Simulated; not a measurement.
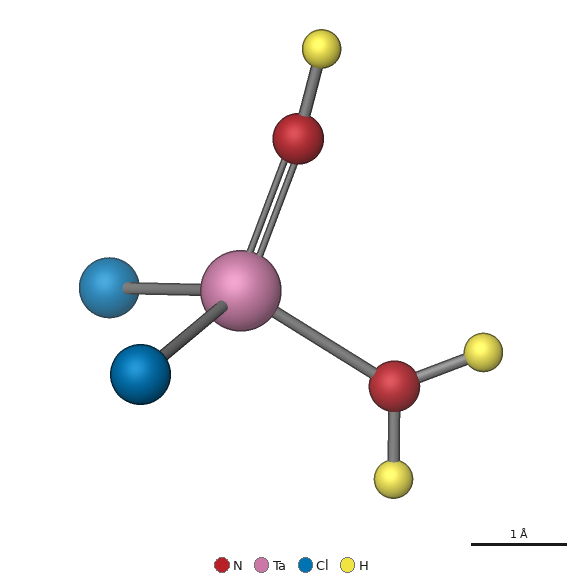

The picture shows the input geometry.

Input:

```yaml
crystal:
  periodic: [false, false, false]
  atoms:
    - {symbol: N, position_ang: [-0.811479, 1.147261, 0.932829]}
    - {symbol: Ta, position_ang: [-0.193859, 0.312900, -0.480045]}
    - {symbol: N, position_ang: [0.807729, -1.178349, 0.290257]}
    - {symbol: Cl, position_ang: [-1.933718, -0.480701, -1.785156]}
    - {symbol: Cl, position_ang: [1.222823, 1.689959, -1.687120]}
    - {symbol: H, position_ang: [-1.211363, 1.695464, 1.676480]}
    - {symbol: H, position_ang: [0.916664, -1.381301, 1.271361]}
    - {symbol: H, position_ang: [1.295401, -1.862234, -0.274203]}
basis:
  gaussian: {orbitals: def2-SVP}
hamiltonian: {xc: {name: r2SCAN}, dispersion: d3bjatm}
md: {timestep: 1 fs, n_steps: 30, ensemble: nvt_langevin, temperature: 500, initial_velocities: maxwell_boltzmann, friction: 0.01, seed: 388}
```

Command:

```sh
dft run in.yaml --threads 4 --pin off --events-out ev --progress --plain --max-ram 10444MiB
```

What the program printed (its end):

```
mean field -29619.07523303 eV, -1088.4809382835 hartree, gradient 1.6e-5 eV, S^2 0.000000; 1 other end points of the search recorded, 0 dependent functions left out
the calculation of the forces begins
reference -29619.07525325 eV, -1088.4809390266 hartree; 32, 32 occupied and 79, 79 virtual orbitals, 1212 factors
md step    30: t =    30.00 fs  T =   367.5 K  F+E_penalty+E_count = -29619.13986145 eV  E_kin = 0.380004 eV  (33 SCF iters)
Total energy: -29619.13988168 eV, -1088.4833140775 hartree
Atom 0 at    -0.919203     1.149864     0.870173 Å, force    -0.551633     0.994528     1.247250 eV/Å
Atom 1 at    -0.152635     0.319075    -0.444388 Å, force    -0.125655    -1.859375    -0.943424 eV/Å
Atom 2 at     0.862959    -1.204222     0.372021 Å, force     0.816025     0.306839    -1.524188 eV/Å
Atom 3 at    -2.041239    -0.395373    -1.717558 Å, force     0.743113     0.085132     0.276563 eV/Å
Atom 4 at     1.240220     1.676188    -1.691170 Å, force     0.240011     0.263078    -0.088126 eV/Å
Atom 5 at    -1.440786     1.767929     1.492056 Å, force     0.129011    -0.190067    -0.017694 eV/Å
Atom 6 at     0.881829    -1.669662     1.276175 Å, force     0.043180     0.140097     0.029530 eV/Å
Atom 7 at     1.663699    -1.552542    -0.241320 Å, force    -1.294053     0.259766     1.020089 eV/Å
Dipole moment:     0.358170    -0.244397     0.470451 e Å
```

Self-consistency was reached.

Time and hardware: a run of the calculation behind this (8 atoms in its input) took 81 s of wall time on 4 threads of Arm Neoverse V2. The host was shared, so the time is rough. The program was a development build.
